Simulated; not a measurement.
**IrO: magnetic states**

Aim, for IrO: find which magnetic order is lowest.

Method: DFT PBE, scalar-relativistic, plane waves, PAW.

2 further runs of the same task are left out: 2 set aside as unsound or not needed.

### Step 1. The structure to begin with

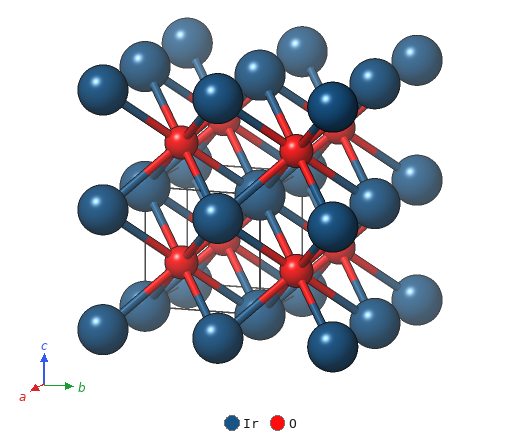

Start, viewed slightly off an axis; iridium blue, oxygen red. 2×2×2 cells are drawn. Atoms on the faces are drawn again on the opposite ones.

Coordinates:

```
Ir O
1.0
     2.81025    0.00000    0.00000
     0.00000    2.81025    0.00000
     0.00000    0.00000    2.81025
Ir O
1 1
Direct
  0.00000 0.00000 0.00000
  0.50000 0.50000 0.50000
```

It is the result of an earlier relaxation at this level (volume 11.10 Å³/atom; gap on the mesh: none (metal)).

This is a hypothetical structure, made by putting the elements on a prototype's sites.

### Step 2. Magnetic start: large parallel starting moments

The input, input.yaml:

```yaml
crystal:
  lattice:
    - [2.8102479666, 0.0, 0.0]
    - [0.0, 2.8102479666, 0.0]
    - [0.0, 0.0, 2.8102479666]
  atoms:
    - { symbol: Ir, position: [0.0, 0.0, 0.0], spin: 2.5 }
    - { symbol: O, position: [0.5, 0.5, 0.5] }
basis:
  ecutwfc: 420
kpoints:
  mp_grid: { grid: [14, 14, 14] }
hamiltonian:
  xc: pbe
scf:
  occupations: { method: gaussian, width: 0.1 }
  lower_state_search: "off"
output:
  forces: true
  stress: true
  eigenvalues: true
  populations: true
magnetization:
  spin_polarized: true
```

Launch:

```console
> dft run input.yaml --threads 1 --pin off --max-ram 2560MiB --backend cpu --events-out ev --progress --plain --runs-dir out
```

Output (excerpt; [...] marks lines left out):

```text
Warning: RAYON_NUM_THREADS=1 ignored (pool sized by the plan → 1); use --threads N
[...]
Pseudopotentials: kind: paw
Pseudopotential: Ir, paw, valence charge 17, recommended cutoff 420 eV (normal), Ir.paw
Pseudopotential: O, paw, valence charge 6, recommended cutoff 420 eV (normal), O.paw
Functional definition: PBE
[...]
Crystal: 2 atoms, lattice volume = 22.194 Å³
Basis set: ecut = 420 eV, 461 PW (Γ), exchange–correlation on 40×40×40 points (8 copies of the dense FFT grid, shifted against one another)
Bands: 17, of which v1, the nominal top of the filled ones, is band 12 counted from 1 (11 counted from 0)
Symmetry: 48 space group operations
Space group: Pm-3m (ITA 221), of the structure as read, at distance tolerance 2.8e-5 Å
Magnetic group: BNS 221.92 (UNI 1594), of the structure as read, at distance tolerance 2.8e-5 Å
k-points: 120 of 2744
[...]
Starting moments: Σ|m| = 2.5 μB on 1 of 2 sites
[...]
SCF iter   1: F=—  HF=-12499.131885 eV  |F-HF|=—  |Δ(HF+E_count)|=         —  Δρ=1.36e-1 (↑7.91e-2 ↓1.36e-1)  dr2=9.86e0  dr2_m=6.46e-1  M=0.989 μB ∫|m|=0.989 μB  β_m=0.30  ethr=3.10e-3  ⟨swp⟩=4.3  Hψ=17314  notcnv=0
[...]
spin-set hold released at iteration 2 (the charge has settled, or the pull on large starting moments outlasts its swing): the magnetisation degrees of freedom join the quasi-Newton model from the next iteration; the mixer history was flushed
[...]
SCF iter  14: F=-12498.191502 eV  HF=-12498.191502 eV  |F-HF|=1.27e-11  |Δ(HF+E_count)|=  1.82e-11  Δρ=6.54e-8 (↑6.16e-8 ↓6.54e-8)  dr2=3.19e-12  dr2_m=4.18e-14  M=0.000 μB ∫|m|=0.000 μB  ethr=1.89e-12  ⟨swp⟩=1.0  Hψ=9148  notcnv=0
WARN: the starting moments were not kept: the SCF closed with an absolute magnetisation of 5.3e-7 μB, where they sum to 2.5 μB in size (1 site). That is at most 0.1 of that sum. Measured as dr2_m measures the in/out step, that magnetisation stands 1.1e-13 eV from none, at or under the [...]
SCF converged after 14 iterations
Magnetization: 0.0000 μB (11.5000 up, 11.5000 down)
Absolute magnetization: 0.0000 μB (∫|ρ↑−ρ↓|, with the PAW one-centre terms)
Spin contamination: 0.0000 ħ² per cell (⟨S²⟩ above its minimum at these occupations)
Per-site moments (μB) at R_I (Å): [(3.6998019696769756e-7, 1.0039202786287797), (1.351692401546807e-7, 1.0039202786287797)]
Free energy (F): -12498.191502 eV
[...]
E sigma→0 (E₀):  -12498.185049 eV
Entropy (-TS):   -0.012905 eV (-6.452 meV/atom)
Fermi energy:    18.996506 eV
[...]
--- Forces (eV/Å), atoms counted from 1 ---
  atom   1  Ir    -0.00000000     0.00000000     0.00000000
  atom   2  O      0.00000000    -0.00000000    -0.00000000
[...]
--- Stress (GPa, compression-positive) ---
       -0.003228      -0.000000       0.000000
        0.000000      -0.003228       0.000000
        0.000000       0.000000      -0.003228
  P = ⅓ Tr σ = -0.0032 GPa (-0.032 kbar)
--- Band table (eV; the first three rows and the last of 240) ---
  k-point 0 ↑: bands = ["-73.2778", "-30.0470", "-30.0470", "-30.0470", "-1.5172", "13.8351", "13.8351", "15.1657", "15.1657", "15.1657", "16.6292", "18.7784", "18.7784", "18.7784", "36.4524", "36.4524", "36.8086"]
[...]
--- Löwdin populations: 2 sites ---
  site symbol       q [e]    m [muB]
     0     Ir     16.2433     0.0000
     1      O      6.6415     0.0000
  spilling = 0.005012 (of n_electrons = 23.000000)
```

Run time: 18 s. Hardware: 1 thread of Intel Xeon at 2.50GHz (Skylake/Cascade Lake), shared host; peak memory 0.36 GiB.

This run gives -6249.0925 eV/atom at zero smearing, pressure 0.00 GPa and no gap on the mesh. The moments have vanished. The log warns that the starting moments were lost.

### Step 3. Start: antiferromagnetic, doubled cell, propagation vector (0, 0, 1/2)

The input, input.yaml:

```yaml
crystal:
  lattice:
    - [2.8102479666, 0.0, 0.0]
    - [0.0, 2.8102479666, 0.0]
    - [0.0, 0.0, 5.6204959332]
  atoms:
    - { symbol: Ir, position: [1.0, 1.0, 0.0], spin: 1.0 }
    - { symbol: O, position: [0.5, 0.5, 0.25] }
    - { symbol: Ir, position: [1.0, 1.0, 0.5], spin: -1.0 }
    - { symbol: O, position: [0.5, 0.5, 0.75] }
basis:
  ecutwfc: 420
kpoints:
  mp_grid: { grid: [14, 14, 7] }
hamiltonian:
  xc: pbe
scf:
  occupations: { method: gaussian, width: 0.1 }
  lower_state_search: "off"
output:
  forces: true
  stress: true
  eigenvalues: true
  populations: true
magnetization:
  spin_polarized: true
```

Launch:

```console
> dft run input.yaml --threads 1 --pin off --max-ram 2560MiB --backend cpu --events-out ev --progress --plain --runs-dir out
```

Output (excerpt; [...] marks lines left out):

```text
Warning: RAYON_NUM_THREADS=1 ignored (pool sized by the plan → 1); use --threads N
[...]
[... 4 set-up lines as earlier in the session ...]
[...]
Crystal: 4 atoms, lattice volume = 44.388 Å³
Basis set: ecut = 420 eV, 879 PW (Γ), exchange–correlation on 40×40×80 points (8 copies of the dense FFT grid, shifted against one another)
Bands: 29, of which v1, the nominal top of the filled ones, is band 23 counted from 1 (22 counted from 0)
Symmetry: 16 space group operations
Space group: P4/mmm (ITA 123), of the structure as read, at distance tolerance 3.5e-5 Å
Magnetic group: BNS 123.348 (UNI 1008), of the structure as read, at distance tolerance 3.5e-5 Å
k-points: 144 of 1372
[...]
Starting moments: Σ|m| = 2 μB on 2 of 4 sites
Starting magnetic order: antiferromagnet; a translation exchanges its spin sublattices: spin-degenerate at every k-point
[...]
WARN: the starting moments were not kept: the SCF closed with an absolute magnetisation of 2.9e-4 μB, where they sum to 2 μB in size (2 sites). That is at most 0.1 of that sum. Measured as dr2_m measures the in/out step, that magnetisation stands 1.8e-8 eV from none, at or under the [...]
Per-site moments (μB) at R_I (Å): [(0.00012319100828913897, 1.0039202786287797), (2.178185610907314e-16, 1.0039202786287797), (-0.00012319100828913897, 1.0039202786287797), (-2.1781764063667202e-16, 1.0039202786287797)]
Free energy (F): -24996.383003 eV
[...]
E sigma→0 (E₀):  -24996.370098 eV
Entropy (-TS):   -0.025810 eV (-6.452 meV/atom)
Fermi energy:    18.996509 eV
[...]
--- Forces (eV/Å), atoms counted from 1 ---
  atom   1  Ir     0.00000000     0.00000000     0.00000000
  atom   2  O      0.00000000    -0.00000000    -0.00000000
  atom   3  Ir     0.00000000     0.00000000     0.00000000
  atom   4  O      0.00000000    -0.00000000     0.00000000
[...]
--- Stress (GPa, compression-positive) ---
       -0.003201       0.000000       0.000000
        0.000000      -0.003201       0.000000
        0.000000       0.000000      -0.003577
  P = ⅓ Tr σ = -0.0033 GPa (-0.033 kbar)
--- Band table (eV; the first three rows and the last of 288) ---
[...]
--- Löwdin populations: 4 sites ---
  site symbol       q [e]    m [muB]
     0     Ir     16.2433     0.0001
     1      O      6.6415     0.0000
     2     Ir     16.2433    -0.0001
     3      O      6.6415     0.0000
  spilling = 0.005012 (of n_electrons = 46.000000)
```

Wall time 46 s (1 thread of Intel Xeon at 2.50GHz (Skylake/Cascade Lake), shared host); peak memory 0.49 GiB.

Read-out: -6249.0925 eV/atom at zero smearing, pressure 0.00 GPa and no gap on the mesh. The moments have vanished. The log warns that the starting moments were lost.

### Step 4. The magnetic starts in order of energy

All runs keep the base geometry. A propagation vector, in units of the reciprocal vectors, doubles the cell. Energies are extrapolated to zero smearing. Site moments are spin moments in atom-centred spheres that scale with the neighbour distance.

```tsv
start	ends	energy above the lowest (meV/atom)	site moments (μB)	gap on the mesh (eV)	pressure (GPa)	CPU time
no spin	non-magnetic (imposed)	0.00	none	metal	0.0	20 s
large parallel starting moments	non-magnetic	0.00	none over 0.05	metal	0.0	17 s
antiferromagnetic, doubled cell, propagation vector (0, 0, 1/2)	non-magnetic	0.00	none over 0.05	metal	0.0	46 s
```

### Step 5. What came out

```
      quantity                                      value
magnetic state  non-magnetic from all starts in the table
```

What this shows: No start in the table keeps a moment. Spin-orbit coupling is left out for Ir.
